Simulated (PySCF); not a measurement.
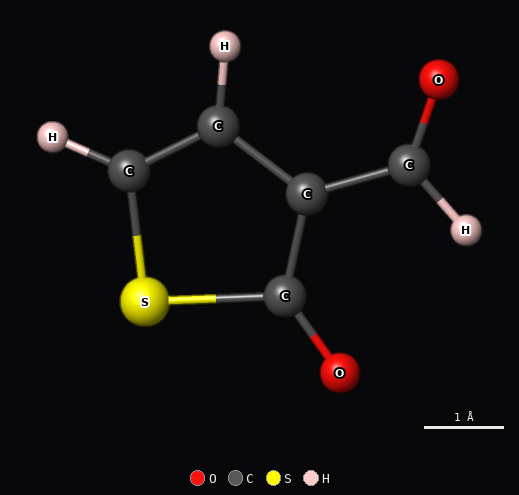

**Figure 1.** The structure as given in the input (ball-and-stick view, seen at a tilt). Bond lengths as drawn: C–C 1.34 to 1.43 Å, C–H 1.07 to 1.11 Å, C–O 1.22 to 1.23 Å and C–S 1.75 to 1.84 Å.

# C₅H₃O₂S (charge −1): NMR shielding calculation

The run: NMR shielding calculation of C₅H₃O₂S, charge −1, SMILES O=Cc1ccsc1[O-]. Method and program: GIAO wB97X/pcseg-1 NMR shielding, non-relativistic, gas phase (PySCF 2.14.0).

The geometry comes from this level: GFN2-xTB. Figures and captions count atoms from 1; the log counts them from 0 in places.

The input:
```
{"job": {"kind": "nmr", "xc": "wB97X", "basis": "pcseg-1", "pop": false}, "charge": -1, "multiplicity": 1}
O     -2.118565    -1.656421    -0.293918
C     -1.752280    -0.489976    -0.150975
C     -0.426877    -0.014821    -0.027215
C      0.745309    -0.830986    -0.047495
C      1.898591    -0.157817     0.086713
S      1.659621     1.566714     0.253267
C     -0.167743     1.364729     0.131026
O     -0.902337     2.333840     0.191168
H     -2.512411     0.321865    -0.108561
H      0.677681    -1.900293    -0.162789
H      2.904434    -0.534165     0.102816
```

The first line tells a small driver script what to run in PySCF; the rest is the geometry in Å.

Hardware: 1 CPU thread, shared host.

Launched with:
```bash
OMP_NUM_THREADS=1 python <driver script> task.json out
```

What the program printed:
```
coarse grid: 11088 points
cycle   1  E = -740.5213878356  dE =  1.879e+00  |g| = 1.101e+00  |ddm| = 3.987e+00
cycle   2  E = -740.2907869501  dE =  2.306e-01  |g| = 1.633e+00  |ddm| = 3.379e+00
cycle   3  E = -740.7749539083  dE = -4.842e-01  |g| = 8.742e-02  |ddm| = 2.144e+00
cycle   4  E = -740.7768751908  dE = -1.921e-03  |g| = 5.038e-02  |ddm| = 1.615e-01
cycle   5  E = -740.7775284399  dE = -6.532e-04  |g| = 1.457e-02  |ddm| = 7.477e-02
cycle   6  E = -740.7775952157  dE = -6.678e-05  |g| = 6.304e-03  |ddm| = 3.714e-02
cycle   7  E = -740.7776117921  dE = -1.658e-05  |g| = 2.650e-03  |ddm| = 1.466e-02
cycle   8  E = -740.7776152095  dE = -3.417e-06  |g| = 1.163e-03  |ddm| = 8.932e-03
final grid: 106320 points
cycle   9  E = -740.8550815261  dE = -5.866e-05  |g| = 5.597e-03  |ddm| = 4.708e-02
cycle  10  E = -740.8550811793  dE =  3.468e-07  |g| = 6.164e-03  |ddm| = 1.543e-02
cycle  11  E = -740.8550885914  dE = -7.412e-06  |g| = 9.579e-04  |ddm| = 6.267e-03
cycle  12  E = -740.8550888039  dE = -2.125e-07  |g| = 3.550e-04  |ddm| = 2.224e-03
cycle  13  E = -740.8550888512  dE = -4.735e-08  |g| = 8.575e-05  |ddm| = 8.176e-04
cycle  14  E = -740.8550888552  dE = -3.965e-09  |g| = 4.490e-05  |ddm| = 2.839e-04
cycle  15  E = -740.8550888565  dE = -1.340e-09  |g| = 1.396e-05  |ddm| = 1.730e-04
cycle  16  E = -740.8550888567  dE = -1.176e-10  |g| = 7.548e-06  |ddm| = 4.497e-05
```

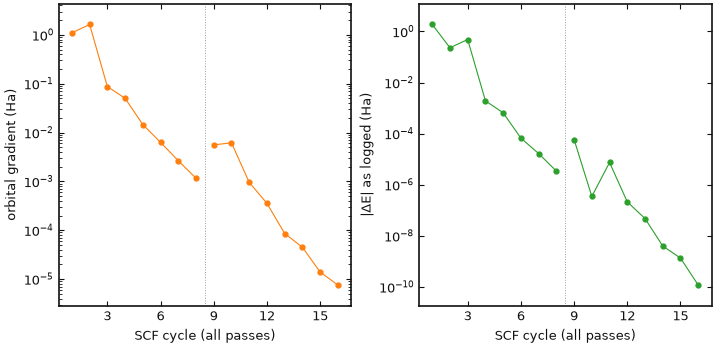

**Figure 2.** Convergence of the self-consistent field: orbital gradient and size of the energy change against the SCF cycle. The dotted line marks the change from a coarse to the final integration grid. The first 8 cycles use a coarse grid, the final grid takes over at cycle 9, and the field converges after 16 cycles in all.

```
converged SCF energy = -740.8550888567

GIAO shielding tensors (ppm)
atom      isotropic    diamagn.    paramagn.     s11        s22        s33       span
  0 O     -103.155     402.234    -505.388   -513.220   -194.251    398.007    911.227
  1 C       12.943     241.956    -229.013    -76.728      0.998    114.558    191.286
  2 C       86.228     264.246    -178.018     21.840     91.919    144.925    123.085
  3 C       70.918     249.771    -178.853    -25.795     70.003    168.546    194.341
  4 C       98.003     260.599    -162.596     11.345    126.447    156.216    144.871
  5 S      333.663    1057.985    -724.322    109.540    371.851    519.600    410.060
  6 C        0.728     248.326    -247.598    -68.419     16.190     54.414    122.833
  7 O       -7.541     401.695    -409.236   -280.701    -79.772    337.851    618.552
  8 H       22.475      28.863      -6.387     19.287     22.736     25.404      6.117
  9 H       25.295      32.245      -6.950     23.043     24.281     28.562      5.518
 10 H       27.233      31.731      -4.498     24.342     27.080     30.277      5.935
```

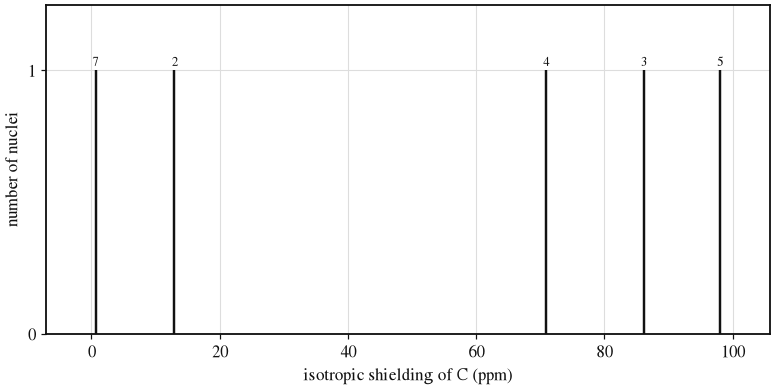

**Figure 3.** Isotropic shieldings of the carbon nuclei in this fixed geometry, labelled by atom number; shielding grows to the right, so chemical shift grows to the left. The least shielded is C7 (0.7 ppm), the most shielded C5 (98.0 ppm).

Key numbers:

```tsv
quantity	value
outcome	converged
total energy	−740.855089 hartree
HOMO	−3.19 eV
LUMO	6.09 eV
isotropic shielding, O	−103.2 to −7.5 ppm
isotropic shielding, C	0.7 to 98.0 ppm
isotropic shielding, S	333.7 ppm
isotropic shielding, H	22.5 to 27.2 ppm
wall time	12 s
peak memory	0.68 GiB
```

Notes:

Settings chosen away from the usual ones: wB97X/pcseg-1.

Hardware: one thread of AMD EPYC 9R14. The machine was shared with other jobs.
